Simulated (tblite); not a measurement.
# One shape, several levels: C2H3AlBrF (SMILES C=[CH][Al]([F])[Br])

Wanted: a comparison of 3 runs (GFN2-xTB, GFN1-xTB, IPEA1-xTB) of C2H3AlBrF. 

The calculation is run with tblite 0.8.0.

2 further runs of the same task are left out: 2 set aside as unsound or not needed.

### 1 The system as given

C2H3AlBrF: 8 atoms, total charge 0, spin state singlet. As SMILES, `C=[CH][Al]([F])[Br]`. Geometry: a GFN2-xTB relaxation, a rough one for these elements and not checked as a minimum. This is one conformer, not always the lowest.

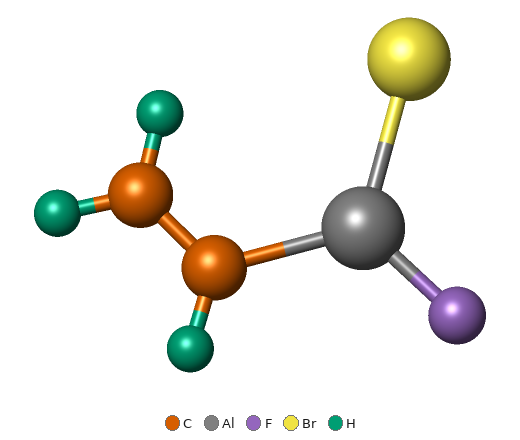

Viewed from a chosen angle; carbon orange, aluminium grey, fluorine purple, bromine yellow, hydrogen teal.

### 2 Energy and gradient at GFN2-xTB (run 1)

The input, job.py:

```python
# GFN2-xTB energy and gradient with ASE
import json
import numpy as np
from ase import Atoms
from ase.units import Bohr
from tblite.ase import TBLite
from ase.units import kcal, mol as mol_
from ase.units import Debye

mol = Atoms(["C", "C", "Al", "F", "Br", "H", "H", "H"], positions=Bohr * np.array([
    [1.147990, -0.238729, 2.402881],
    [0.583075, -1.339967, 0.214087],
    [-1.258633, 0.541860, -2.401332],
    [-1.997856, -0.747254, -5.137409],
    [-2.406150, 4.581906, -1.692647],
    [2.153607, -1.201167, 3.899525],
    [0.616977, 1.693950, 2.804543],
    [1.160953, -3.290599, -0.089649],
]))
start = mol.get_positions()

mol.calc = TBLite(method="GFN2-xTB", charge=0, multiplicity=1)
print(f"E: {mol.get_potential_energy() / (kcal / mol_):.6f} kcal/mol")
print(f"Dipole: {np.linalg.norm(mol.get_dipole_moment()) / Debye:.4f} D")
for a, q in zip(mol, mol.get_charges()):
    print(f"{a.symbol}{a.index + 1} {q:+.4f}")
print("Forces (eV/angstrom):")
for a, F in zip(mol, mol.get_forces()):
    print(f"{a.symbol:<2} {F[0]:11.6f} {F[1]:11.6f} {F[2]:11.6f}")
json.dump(dict(energy=mol.get_potential_energy(), forces=mol.get_forces().tolist(), dipole=mol.get_dipole_moment().tolist(), charges=mol.get_charges().tolist(),
               symbols=mol.get_chemical_symbols(), start=start.tolist(), final=mol.positions.tolist()), open("results.json", "w"))
```

Started as:

```
$ python job.py
```

Output:

```text
------------------------------------------------------------
  cycle        total energy    energy error   density error
------------------------------------------------------------
      1     -15.54624269556  -1.5684856E+01   4.2864517E-01
      2     -15.76854758368  -2.2230489E-01   4.1862296E-01
      3     -15.79447478661  -2.5927203E-02   2.7635019E-01
      4     -15.77907267677   1.5402110E-02   8.0040317E-02
      5     -15.80050987910  -2.1437202E-02   3.0735103E-02
      6     -15.80101155144  -5.0167234E-04   2.3609561E-02
      7     -15.80142567778  -4.1412634E-04   1.3137688E-02
      8     -15.80164413720  -2.1845942E-04   1.2257282E-02
      9     -15.80173385661  -8.9719415E-05   1.0623701E-02
     10     -15.80168034376   5.3512853E-05   7.3348733E-03
     11     -15.80180570598  -1.2536222E-04   2.3152527E-03
     12     -15.80180445215   1.2538382E-06   1.3459477E-03
     13     -15.80180819840  -3.7462501E-06   2.6226581E-04
     14     -15.80180818973   8.6674898E-09   1.3642250E-04
     15     -15.80180823715  -4.7419986E-08   4.1753922E-05
     16     -15.80180824314  -5.9945950E-09   1.2531601E-05
------------------------------------------------------------

 total:                                   0.006 sec
E: -9915.784377 kcal/mol
Dipole: 4.1641 D
C1 -0.0576
C2 -0.1246
Al3 +0.4307
F4 -0.2532
Br5 -0.1762
H6 +0.0519
H7 +0.0630
H8 +0.0660
Forces (eV/angstrom):
C    -0.010969    0.000148    0.015288
C    -0.001064   -0.006032   -0.011075
Al    0.008773    0.006527    0.007626
F    -0.005045   -0.004496   -0.010397
Br   -0.001260    0.000414    0.002283
H     0.007620    0.001602    0.000033
H     0.001721    0.004029   -0.004480
H     0.000223   -0.002193    0.000721
```

Run time: 0.16 s. Hardware: 1 thread of Intel Xeon Platinum 8375C at 2.90GHz (Ice Lake), shared host.

### 3 Energy and forces at GFN1-xTB (run 2)

The input, calc.py:

```python
import json
import numpy as np
from tblite.interface import Calculator

symbols = ["C", "C", "Al", "F", "Br", "H", "H", "H"]
numbers = np.array([6, 6, 13, 9, 35, 1, 1, 1])
positions = np.array([  # bohr
    [1.147990, -0.238729, 2.402881],
    [0.583075, -1.339967, 0.214087],
    [-1.258633, 0.541860, -2.401332],
    [-1.997856, -0.747254, -5.137409],
    [-2.406150, 4.581906, -1.692647],
    [2.153607, -1.201167, 3.899525],
    [0.616977, 1.693950, 2.804543],
    [1.160953, -3.290599, -0.089649],
])

xtb = Calculator("GFN1-xTB", numbers, positions, charge=0, uhf=0)
wfn = xtb.singlepoint()

print(f"E(total): {wfn.get('energy'):.8f} Eh")
eps = np.atleast_2d(wfn.get("orbital-energies")) * 27.211386
occ = np.atleast_2d(wfn.get("orbital-occupations"))
filled = occ.sum(axis=0) if eps.shape[0] == 1 else occ[0]
homo = np.nonzero(filled > 0.5)[0].max()
print("  MO   occupation   energy/eV")
for i in range(max(0, homo - 4), min(eps.shape[1], homo + 5)):
    print(f"{i + 1:4d} {filled[i]:10.4f} {eps[0, i]:12.4f}")
mu = wfn.get("dipole") * 2.541746
print(f"dipole: {np.linalg.norm(mu):.4f} D, components " + " ".join(f"{c:.4f}" for c in mu))
q = wfn.get("charges")
g = wfn.get("gradient")
print("atom     charge      dE/dx        dE/dy        dE/dz   (Eh/bohr)")
for i, s in enumerate(symbols):
    print(f"{s:<2}{i + 1:<3} {q[i]:9.4f} {g[i, 0]:12.7f} {g[i, 1]:12.7f} {g[i, 2]:12.7f}")
print(f"gradient norm {np.linalg.norm(g):.6f} Eh/bohr")
out = {k: np.asarray(wfn.get(k)).tolist() for k in ("energy", "gradient", "charges", "dipole", "orbital-energies", "orbital-occupations")}
out.update(symbols=symbols, positions=(positions * 0.529177210903).tolist())
json.dump(out, open("results.json", "w"))
```

Started as:

```
$ python calc.py
```

Output:

```text
------------------------------------------------------------
  cycle        total energy    energy error   density error
------------------------------------------------------------
      1     -16.18277644256  -1.6310355E+01   5.5977746E-01
      2     -16.24283088829  -6.0054446E-02   3.2359160E-01
      3     -16.23503209609   7.7987922E-03   7.7255248E-02
      4     -16.24634061112  -1.1308515E-02   3.2681163E-02
      5     -16.24849968516  -2.1590740E-03   8.7165225E-03
      6     -16.24864685918  -1.4717402E-04   9.7554522E-04
      7     -16.24864748198  -6.2279329E-07   4.1433037E-04
      8     -16.24864758796  -1.0598217E-07   1.0975752E-04
      9     -16.24864756846   1.9495001E-08   1.2835200E-04
     10     -16.24864760769  -3.9224613E-08   7.2721774E-06
------------------------------------------------------------

 total:                                   0.005 sec
E(total): -16.24864761 Eh
  MO   occupation   energy/eV
  10     2.0000     -13.2263
  11     2.0000     -12.7995
  12     2.0000     -12.5968
  13     2.0000     -12.5039
  14     2.0000     -12.0248
  15     0.0000      -7.4370
  16     0.0000      -7.3351
  17     0.0000      -3.7388
  18     0.0000      -3.7265
dipole: 3.4851 D, components 1.7170 -1.7706 2.4623
atom     charge      dE/dx        dE/dy        dE/dz   (Eh/bohr)
C 1     -0.0336    0.0019473    0.0024494    0.0057512
C 2     -0.0996    0.0018503   -0.0018276    0.0027682
Al3      0.4356   -0.0078167    0.0155177   -0.0047618
F 4     -0.3545    0.0002591   -0.0012204   -0.0004562
Br5     -0.0807    0.0052951   -0.0136242    0.0007873
H 6      0.0411   -0.0016317    0.0015004   -0.0021354
H 7      0.0381    0.0001379   -0.0033025   -0.0022415
H 8      0.0535   -0.0000413    0.0005071    0.0002882
gradient norm 0.024974 Eh/bohr
```

It took 0.14 s on 1 thread of Intel Xeon Platinum 8375C at 2.90GHz (Ice Lake), shared host.

### 4 The response to a field at IPEA1-xTB (run 3)

The input, input.xyz:

```xyz
8

C      0.607490    -0.126330     1.271550
C      0.308550    -0.709080     0.113290
Al    -0.666040     0.286740    -1.270730
F     -1.057220    -0.395430    -2.718600
Br    -1.273280     2.424640    -0.895710
H      1.139640    -0.635630     2.063540
H      0.326490     0.896400     1.484100
H      0.614350    -1.741310    -0.047440
```

The input, job.py:

```python
"""IPEA1-xTB finite-field polarizability"""
import json
import numpy as np
from tblite.interface import Calculator
from tblite.library import ffi
from tblite.interface import symbols_to_numbers

symbols = list(map(str, np.loadtxt("input.xyz", skiprows=2, usecols=0, dtype=str, ndmin=1)))
numbers = np.array(symbols_to_numbers(symbols))
positions = np.loadtxt("input.xyz", skiprows=2, usecols=(1, 2, 3), ndmin=2) / 0.5291772

def dipole(field):
    tb = Calculator("IPEA1-xTB", numbers, positions, charge=0, uhf=0)
    tb.set("verbosity", 0)
    tb.set("accuracy", 0.01)
    tb.add("electric-field", ffi.new("double[3]", list(field)))
    return tb.singlepoint()

F = 0.002  # field step, atomic units
result = dipole([0.0, 0.0, 0.0])
alpha = np.array([(dipole(F * v).get('dipole') - dipole(-F * v).get('dipole')) / (2 * F) for v in np.eye(3)])
print(f"E = {result.get('energy'):.8f} Eh")
print("polarizability tensor (bohr^3)")
for row in alpha:
    print("".join(f"{v:12.4f}" for v in row))
w = np.linalg.eigvalsh((alpha + alpha.T) / 2)
print("principal values", np.round(w, 3), " isotropic %.3f" % w.mean())
out = {k: np.asarray(result.get(k)).tolist() for k in ("energy", "gradient", "charges", "dipole", "orbital-energies", "orbital-occupations")}
out.update(symbols=symbols, positions=(positions * 0.529177210903).tolist(), alpha=alpha.tolist())
json.dump(out, open("results.json", "w"))
```

Started as:

```
$ python job.py
```

Output:

```text
E = -17.22174590 Eh
polarizability tensor (bohr^3)
     65.8255     -7.7100     10.2095
     -7.7104     77.8818     -1.5423
     10.2101     -1.5412     80.3671
principal values [58.517 77.268 88.289]  isotropic 74.691
```

Run time: 0.18 s. Hardware: 1 thread of Intel Xeon Platinum 8375C at 2.90GHz (Ice Lake), shared host.

### 5 The series

```
run      level            task  accuracy  energy (Eh)  dipole moment (D)  largest force (eV/Å)  wall time
  1   GFN2-xTB        gradient         –   -15.801808               4.16                 0.019     0.16 s
  2   GFN1-xTB        gradient         –   -16.248648               3.49                 0.926     0.14 s
  3  IPEA1-xTB  polarizability      0.01   -17.221746               3.76                 1.030     0.18 s
```

### 6 Results

```
                         quantity         value
              run 3: total energy  -17.22175 Eh
             run 3: dipole moment        3.76 D
               run 3: HOMO energy     -11.98 eV
               run 3: LUMO energy      -6.52 eV
             run 3: HOMO–LUMO gap       5.45 eV
  run 3: largest force on an atom    1.030 eV/Å
run 3: mean static polarisability    74.7 bohr³
```

**Reading.** The dipole moment (its size) runs from 3.49 D (GFN1-xTB) to 4.16 D (GFN2-xTB). Force-field and semi-empirical energies have zeros of their own, so their totals don't compare. All runs together took 0.48 s, the longest 0.18 s.
